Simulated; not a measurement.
**Pulling apart: 3-atom Al bridge, between Al (111) faces with pyramids**

Aim: conductance and force as the electrodes are drawn apart.

Program: an electronic-structure code. Level of theory: DFT PBE, plane waves, PAW; relaxation of a junction, electrodes held but for their tips, in the first sound run; inputs show where later runs differ. Results are calculated unless marked as measured.

## Step 1: Set-up

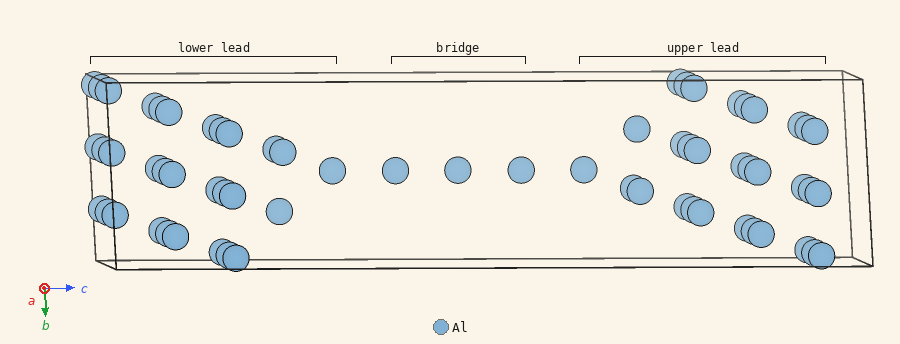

The cell as given, from the side, with the c axis across the page (aluminium light blue).

The cell holds 65 atoms: 65 Al. Its edges and angles: a = 8.570 Å, b = 8.570 Å, c = 30.950 Å, α = 90.0°, β = 90.0°, γ = 60.0°. Electrodes: Al (111) 3x3 face with a four-atom pyramid; the apex atoms were set 10.284 Å apart. Regions: lower lead, 31 atoms (31 Al); bridge, 3 atoms (3 Al); upper lead, 31 atoms (31 Al). The structure is stacked along c, and the current runs across the ab planes.

## Step 2: Relaxing the junction, displacement 0 Å

The bridge and the electrodes' tips relax, while 54 atoms stay at the lead's spacing, so that the ends still repeat as a lead.

File input.yaml:

```yaml
crystal:
  lattice:
    - [8.570134188, 0.0, 0.0]
    - [4.285067094, 7.4219539206, 0.0]
    - [0.0, 0.0, 30.9500675011]
  atoms:
    - { symbol: Al, position: [0.722222222, 0.722222222, 0.0] }
    - { symbol: Al, position: [0.722222222, 0.055555556, 0.0] }
    - { symbol: Al, position: [0.722222222, 0.388888889, 0.0] }
    - { symbol: Al, position: [0.055555556, 0.722222222, 0.0] }
    - { symbol: Al, position: [0.055555556, 0.055555556, 0.0] }
    - { symbol: Al, position: [0.055555556, 0.388888889, 0.0] }
    - { symbol: Al, position: [0.388888889, 0.722222222, 0.0] }
    - { symbol: Al, position: [0.388888889, 0.055555556, 0.0] }
    - { symbol: Al, position: [0.388888889, 0.388888889, 0.0] }
    - { symbol: Al, position: [0.833333333, 0.833333333, 0.075363166] }
    - { symbol: Al, position: [0.833333333, 0.166666667, 0.075363166] }
    - { symbol: Al, position: [0.833333333, 0.5, 0.075363166] }
    - { symbol: Al, position: [0.166666667, 0.833333333, 0.075363166] }
    - { symbol: Al, position: [0.166666667, 0.166666667, 0.075363166] }
    - { symbol: Al, position: [0.166666667, 0.5, 0.075363166] }
    - { symbol: Al, position: [0.5, 0.833333333, 0.075363166] }
    - { symbol: Al, position: [0.5, 0.166666667, 0.075363166] }
    - { symbol: Al, position: [0.5, 0.5, 0.075363166] }
    - { symbol: Al, position: [0.944444444, 0.944444444, 0.150726333] }
    - { symbol: Al, position: [0.944444444, 0.277777778, 0.150726333] }
    - { symbol: Al, position: [0.944444444, 0.611111111, 0.150726333] }
    - { symbol: Al, position: [0.277777778, 0.944444444, 0.150726333] }
    - { symbol: Al, position: [0.277777778, 0.277777778, 0.150726333] }
    - { symbol: Al, position: [0.277777778, 0.611111111, 0.150726333] }
    - { symbol: Al, position: [0.611111111, 0.944444444, 0.150726333] }
    - { symbol: Al, position: [0.611111111, 0.277777778, 0.150726333] }
    - { symbol: Al, position: [0.611111111, 0.611111111, 0.150726333] }
    - { symbol: Al, position: [0.388888889, 0.388888889, 0.226089499] }
    - { symbol: Al, position: [0.722222222, 0.388888889, 0.226089499] }
    - { symbol: Al, position: [0.388888889, 0.722222222, 0.226089499] }
    - { symbol: Al, position: [0.5, 0.5, 0.296177244] }
    - { symbol: Al, position: [0.511668429, 0.5, 0.37924783] }
    - { symbol: Al, position: [0.488331571, 0.5, 0.462318417] }
    - { symbol: Al, position: [0.511668429, 0.5, 0.545389003] }
    - { symbol: Al, position: [0.5, 0.5, 0.62845959] }
    - { symbol: Al, position: [0.611111111, 0.611111111, 0.698547334] }
    - { symbol: Al, position: [0.277777778, 0.611111111, 0.698547334] }
    - { symbol: Al, position: [0.611111111, 0.277777778, 0.698547334] }
    - { symbol: Al, position: [0.388888889, 0.388888889, 0.773910501] }
    - { symbol: Al, position: [0.388888889, 0.722222222, 0.773910501] }
    - { symbol: Al, position: [0.388888889, 0.055555556, 0.773910501] }
    - { symbol: Al, position: [0.722222222, 0.388888889, 0.773910501] }
    - { symbol: Al, position: [0.722222222, 0.722222222, 0.773910501] }
    - { symbol: Al, position: [0.722222222, 0.055555556, 0.773910501] }
    - { symbol: Al, position: [0.055555556, 0.388888889, 0.773910501] }
    - { symbol: Al, position: [0.055555556, 0.722222222, 0.773910501] }
    - { symbol: Al, position: [0.055555556, 0.055555556, 0.773910501] }
    - { symbol: Al, position: [0.5, 0.5, 0.849273667] }
    - { symbol: Al, position: [0.5, 0.833333333, 0.849273667] }
    - { symbol: Al, position: [0.5, 0.166666667, 0.849273667] }
    - { symbol: Al, position: [0.833333333, 0.5, 0.849273667] }
    - { symbol: Al, position: [0.833333333, 0.833333333, 0.849273667] }
    - { symbol: Al, position: [0.833333333, 0.166666667, 0.849273667] }
    - { symbol: Al, position: [0.166666667, 0.5, 0.849273667] }
    - { symbol: Al, position: [0.166666667, 0.833333333, 0.849273667] }
    - { symbol: Al, position: [0.166666667, 0.166666667, 0.849273667] }
    - { symbol: Al, position: [0.611111111, 0.611111111, 0.924636834] }
    - { symbol: Al, position: [0.611111111, 0.944444444, 0.924636834] }
    - { symbol: Al, position: [0.611111111, 0.277777778, 0.924636834] }
    - { symbol: Al, position: [0.944444444, 0.611111111, 0.924636834] }
    - { symbol: Al, position: [0.944444444, 0.944444444, 0.924636834] }
    - { symbol: Al, position: [0.944444444, 0.277777778, 0.924636834] }
    - { symbol: Al, position: [0.277777778, 0.611111111, 0.924636834] }
    - { symbol: Al, position: [0.277777778, 0.944444444, 0.924636834] }
    - { symbol: Al, position: [0.277777778, 0.277777778, 0.924636834] }
kpoints:
  mp_grid: { grid: [2, 2, 1] }
scf:
  occupations: { method: fermi_dirac, width: 0.1 }
hamiltonian:
  xc: pbe
relax:
  constraints:
    - { sites: [0, 1, 2, 3, 4, 5, 6, 7, 8, 9, 10, 11, 12, 13, 14, 15, 16, 17, 18, 19, 20, 21, 22, 23, 24, 25, 26, 38, 39, 40, 41, 42, 43, 44, 45, 46, 47, 48, 49, 50, 51, 52, 53, 54, 55, 56, 57, 58, 59, 60, 61, 62, 63, 64] }
  f_tol: 0.05
  max_steps: 45
```

Run with:

```console
dft run input.yaml --threads 16 --pin off --max-ram 61440MiB --backend cuda --events-out ev --progress --plain --runs-dir out --max-vram 78GiB
```

Numbers of over 12 decimals in the logs are rounded to 6 here.

Log:

```text
Engine: dft, aarch64-unknown-linux-gnu
Pseudopotentials: kind: paw
Pseudopotential: Al, paw, valence charge 3, recommended cutoff 420 eV (normal), Al.paw
Functional definition: PBE
  parameter kappa = 0.804
  parameter beta = 0.066725
  exchange = pbe_x(kappa = kappa, mu = beta*pi^2/3)
  correlation = pbe_c(beta = beta)
[...]
Crystal: 65 atoms, lattice volume = 1968.645 Å³
Basis set: ecut = 420 eV, 38545 PW (Γ), exchange–correlation on 120×120×432 points (8 copies of the dense FFT grid, shifted against one another)
Bands: 163, of which v1, the nominal top of the filled ones, is band 98 counted from 1 (97 counted from 0)
Symmetry: 2 space group operations
Space group: C2 (ITA 5), of the structure as read, at distance tolerance 1.3e-4 Å
k-points: 3 of 4
Non-local potential: Al, projectors of the file, l = 0: 2, l = 1: 2, l = 2: 1
PAW form: soft (Blöchl's): semilocal exchange-correlation on the pseudo side does not see the compensation charge
PAW one-centre angular grid: Al, 110 points (default); XC on 64 Gauss nodes
Initial density: superposition of atomic densities (neutral atoms: chi_scale 0, normalization atom), corrected by the library's trained network
Initial wavefunctions: pseudopotential atomic-orbital guess
[...]
Functional: x = pbe(κ = 0.804, μ = 0.219515), c = pbe(β = 0.066725)
SCF iter   1: F=—  HF=-34923.441890 eV  |F-HF|=—  |Δ(HF+E_count)|=         —  Δρ=3.21e-3  dr2=7.42e0  ethr=1.77e-3  ⟨swp⟩=11.3  Hψ=3030  notcnv=0  defer=7
preconditioner: auto → LDOS  [metal: Δε(μ)=0.063 eV  Ē_g=6.158 eV  σ=0.100 eV  W_gap=0.15  n_scr=228 (ndim 8)  ℏωp=11.7 eV  f_vac=0.282  D(μ)=34.36/eV (n_scr^D=190)  β→1.0]
SCF iter   2: F=—  HF=-34923.313131 eV  |F-HF|=—  |Δ(HF+E_count)|=   1.29e-1  Δρ=7.88e-4  dr2=8.95e-2  ethr=1.77e-3  ⟨swp⟩=1.0  Hψ=564  notcnv=0  defer=10
[...]
SCF iter   7: F=-34923.309713 eV  HF=-34923.309718 eV  |F-HF|=4.69e-6  |Δ(HF+E_count)|=   6.68e-6  Δρ=1.17e-5  dr2=9.42e-6  ethr=3.21e-8  ⟨swp⟩=5.0  Hψ=1455  notcnv=0
SCF 1 converged in 7 iterations: F = -34923.309713 eV  dr2 = 9.42e-6
  greatest PAW one-centre occupation: 0.515 electrons in one spin orbital (limit 2), on the Al atom at site 33 (counted from 0), in its partial waves of l = 0
relax step   1: F+E_penalty+E_count = -34923.30971348 eV  Δ(F+E_penalty+E_count) = +0.000e0 eV  max|allowed force component| = 6.462e-1 eV/Å  Δτ_max = 0.0000 Å  (7 SCF iters, dr2 threshold 6.25e-5 eV, accepted)
[...]
iter 1 solved again at ethr=2.64e-3 eV; its pass at ethr=3.10e-3 eV (dr2=5.15e0 eV) is discarded
SCF iter   1: F=—  HF=-34923.829507 eV  |F-HF|=—  |Δ(HF+E_count)|=         —  Δρ=3.81e-3  dr2=5.18e0  ethr=2.64e-3  ⟨swp⟩=1.0  Hψ=2048  notcnv=0  defer=20
preconditioner: auto → LDOS  [metal: Δε(μ)=0.035 eV  Ē_g=6.202 eV  σ=0.100 eV  W_gap=0.09  n_scr=228 (ndim 8)  ℏωp=11.7 eV  f_vac=0.290  D(μ)=35.57/eV (n_scr^D=214)  β→1.0]
SCF iter   2: F=—  HF=-34923.632180 eV  |F-HF|=—  |Δ(HF+E_count)|=   1.97e-1  Δρ=1.15e-3  dr2=1.72e-1  ethr=2.64e-3  ⟨swp⟩=1.0  Hψ=454  notcnv=0  defer=20
[...]
SCF iter   7: F=-34923.628250 eV  HF=-34923.628257 eV  |F-HF|=7.26e-6  |Δ(HF+E_count)|=   2.15e-6  Δρ=1.00e-5  dr2=1.01e-5  ethr=1.34e-8  ⟨swp⟩=4.7  Hψ=1357  notcnv=0
SCF 2 converged in 7 iterations: F = -34923.628250 eV  dr2 = 1.01e-5
  greatest PAW one-centre occupation: 0.527 electrons in one spin orbital (limit 2), on the Al atom at site 33 (counted from 0), in its partial waves of l = 0
relax step   2: F+E_penalty+E_count = -34923.62825011 eV  Δ(F+E_penalty+E_count) = -3.185e-1 eV  max|allowed force component| = 2.940e-1 eV/Å  Δτ_max = 0.1949 Å  (7 SCF iters, dr2 threshold 2.61e-5 eV, accepted)
[...]
SCF iter   1: F=—  HF=-34923.680970 eV  |F-HF|=—  |Δ(HF+E_count)|=         —  Δρ=6.48e-4  dr2=9.46e-2  ethr=1.14e-3  ⟨swp⟩=2.0  Hψ=832  notcnv=0  defer=34
[...]
SCF iter   6: F=-34923.674964 eV  HF=-34923.674966 eV  |F-HF|=2.33e-6  |Δ(HF+E_count)|=   6.65e-7  Δρ=6.07e-6  dr2=3.63e-6  ethr=2.77e-9  ⟨swp⟩=4.3  Hψ=1329  notcnv=0
SCF 3 converged in 6 iterations: F = -34923.674964 eV  dr2 = 3.63e-6
[...]
relax step   3: F+E_penalty+E_count = -34923.67496403 eV  Δ(F+E_penalty+E_count) = -4.671e-2 eV  max|allowed force component| = 1.097e-1 eV/Å  Δτ_max = 0.0474 Å  (6 SCF iters, dr2 threshold 5.40e-6 eV, accepted)
[...]
relax step   4: F+E_penalty+E_count = -34923.70943885 eV  Δ(F+E_penalty+E_count) = -3.447e-2 eV  max|allowed force component| = 6.847e-2 eV/Å  Δτ_max = 0.1946 Å  (9 SCF iters, accepted)
[...]
relax step   5: F+E_penalty+E_count = -34923.71122359 eV  Δ(F+E_penalty+E_count) = -1.785e-3 eV  max|allowed force component| = 6.520e-2 eV/Å  Δτ_max = 0.1945 Å  (8 SCF iters, accepted)
[...]
SCF 6 converged in 7 iterations: F = -34923.715096 eV  dr2 = 3.81e-8
[...]
relax step   6: F+E_penalty+E_count = -34923.71509597 eV  Δ(F+E_penalty+E_count) = -3.872e-3 eV  max|allowed force component| = 1.535e-2 eV/Å  Δτ_max = 0.0706 Å  (7 SCF iters, accepted)
SCF converged after 7 iterations
[...]
- { symbol: Al, position: [0.055556, 0.722222222, -1.9999999231532167e-10] }
    - { symbol: Al, position: [0.055556, 0.055556, -1.9999999231532167e-10] }
    - { symbol: Al, position: [0.055556, 0.388889, -1.9999999231532167e-10] }
    - { symbol: Al, position: [0.388888889, 0.722222222, -1.9999999231532167e-10] }
    - { symbol: Al, position: [0.388889, 0.055556, -1.9999999231532167e-10] }
    - { symbol: Al, position: [0.388888889, 0.388889, -1.9999999231532167e-10] }
    - { symbol: Al, position: [0.833333, 0.833333, 0.075363] }
    - { symbol: Al, position: [0.833333, 0.166666667, 0.075363] }
    - { symbol: Al, position: [0.833333, 0.5, 0.075363] }
    - { symbol: Al, position: [0.166667, 0.833333, 0.075363] }
    - { symbol: Al, position: [0.166667, 0.166666667, 0.075363] }
    - { symbol: Al, position: [0.166666667, 0.5, 0.075363] }
    - { symbol: Al, position: [0.5, 0.833333, 0.075363] }
    - { symbol: Al, position: [0.500000, 0.166666667, 0.075363] }
    - { symbol: Al, position: [0.5, 0.5, 0.075363] }
    - { symbol: Al, position: [0.9444444445, 0.944444, 0.1507263328] }
    - { symbol: Al, position: [0.944444, 0.277777778, 0.1507263328] }
    - { symbol: Al, position: [0.9444444445, 0.611111111, 0.1507263328] }
    - { symbol: Al, position: [0.277778, 0.944444, 0.1507263328] }
    - { symbol: Al, position: [0.277778, 0.277777778, 0.1507263328] }
    - { symbol: Al, position: [0.277778, 0.611111111, 0.1507263328] }
    - { symbol: Al, position: [0.611111, 0.944444, 0.1507263328] }
    - { symbol: Al, position: [0.611111111, 0.277777778, 0.1507263328] }
    - { symbol: Al, position: [0.611111111, 0.611111111, 0.1507263328] }
    - { symbol: Al, position: [0.389494, 0.387384, 0.220929] }
    - { symbol: Al, position: [0.723025, 0.389089, 0.221285] }
    - { symbol: Al, position: [0.390234, 0.723055, 0.221150] }
    - { symbol: Al, position: [0.497521, 0.500024, 0.289350] }
    - { symbol: Al, position: [0.525757, 0.500678, 0.377880] }
    - { symbol: Al, position: [0.438487, 0.5, 0.4623184168] }
    - { symbol: Al, position: [0.526435, 0.499322, 0.546757] }
    - { symbol: Al, position: [0.497545, 0.499976, 0.635287] }
    - { symbol: Al, position: [0.612113, 0.610911, 0.703352] }
    - { symbol: Al, position: [0.276877, 0.612616, 0.703707] }
    - { symbol: Al, position: [0.613289, 0.276945, 0.703487] }
    - { symbol: Al, position: [0.388888889, 0.388889, 0.773911] }
    - { symbol: Al, position: [0.388888889, 0.722222222, 0.773911] }
    - { symbol: Al, position: [0.388889, 0.055556, 0.773911] }
    - { symbol: Al, position: [0.722222, 0.388889, 0.773911] }
    - { symbol: Al, position: [0.722222, 0.722222222, 0.773911] }
[...]
- { symbol: Al, position: [0.166666667, 0.5, 0.849274] }
    - { symbol: Al, position: [0.166667, 0.833333, 0.849274] }
    - { symbol: Al, position: [0.166667, 0.166666667, 0.849274] }
    - { symbol: Al, position: [0.611111111, 0.611111111, 0.924637] }
    - { symbol: Al, position: [0.611111, 0.944444, 0.924637] }
    - { symbol: Al, position: [0.611111111, 0.277777778, 0.924637] }
    - { symbol: Al, position: [0.9444444445, 0.611111111, 0.924637] }
    - { symbol: Al, position: [0.9444444445, 0.944444, 0.924637] }
    - { symbol: Al, position: [0.944444, 0.277777778, 0.924637] }
    - { symbol: Al, position: [0.277778, 0.611111111, 0.924637] }
    - { symbol: Al, position: [0.277778, 0.944444, 0.924637] }
    - { symbol: Al, position: [0.277778, 0.277777778, 0.924637] }
```

It took 4 s on 1 × NVIDIA GB200 with 16 threads of Arm Neoverse V2, shared host; peak memory 1.3 GiB.

The steps of the relaxation:

```
step  energy less that of the first step (eV)  largest force component (eV/Å)
   1                                   0.0000                          0.6462
   2                                  -0.3185                          0.2940
   3                                  -0.3653                          0.1097
   4                                  -0.3997                          0.0685
   5                                  -0.4015                          0.0652
   6                                  -0.4054                          0.0154
```

The run keeps the 2 symmetry operations that it works with, so distortions that break them were not tested.

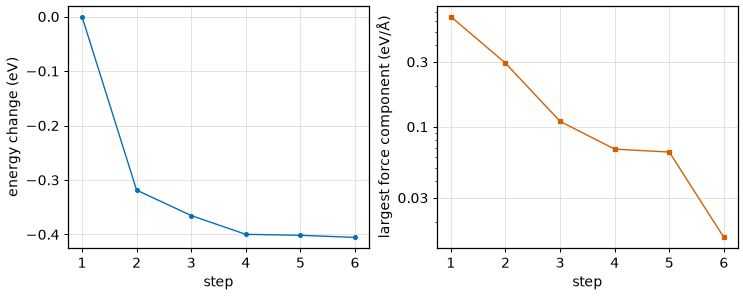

Energy and largest force along the relaxation.

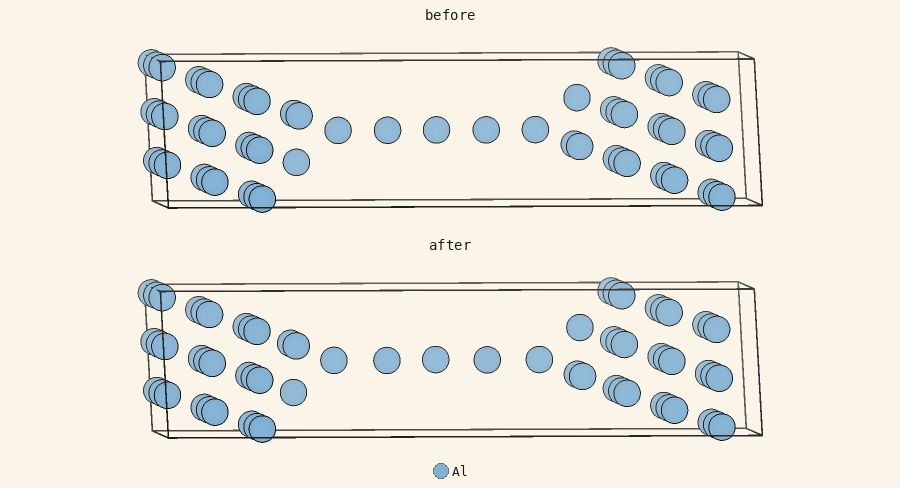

The structure before and after the relaxation, drawn at the same scale.

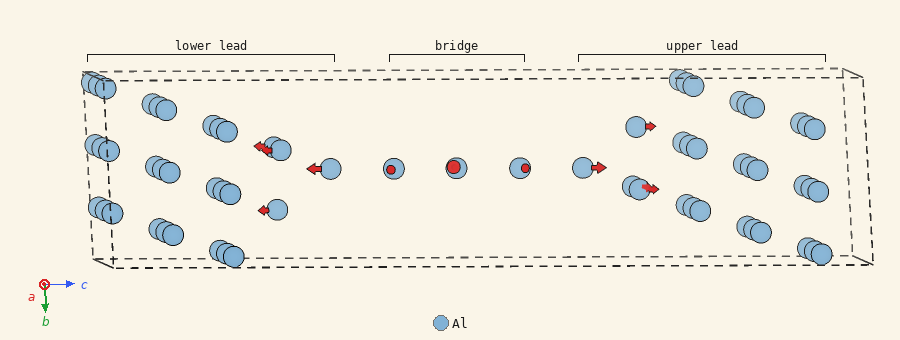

Displacements in the relaxation, exaggerated; the longest in the cell stands for 0.43 Å.

The atoms that moved most (Å):

```
atom      dx      dy      dz  length
Al33  -0.427   0.000   0.000   0.427
Al31  -0.021   0.000  -0.211   0.212
Al35  -0.021   0.000   0.211   0.212
Al37  -0.001   0.011   0.160   0.160
Al28  -0.001  -0.011  -0.160   0.160
Al38   0.015  -0.006   0.153   0.154
Al30   0.015   0.006  -0.153   0.154
Al36   0.008  -0.001   0.149   0.149
```

This step gave:

```
energy at zero smearing : -34923.1432 eV
```

The largest force component on a free atom ends at 0.015 eV/Å, under the limit of 0.05. The apex atoms end 10.71 Å apart, and their nearest bridge atoms lie at 2.75 Å (Al–Al) and 2.75 Å (Al–Al).

[end of part 1 of 6]

[Logs are printed without paths, hosts, clocks, repeated set-up lines and the standing remarks that a program may print on its own settings, such as how far it seeks lower states.]

[Hosts, paths, dates, database ids (printed as entryN), source tags and the programs' standing remarks are cut or masked in the printed files.]
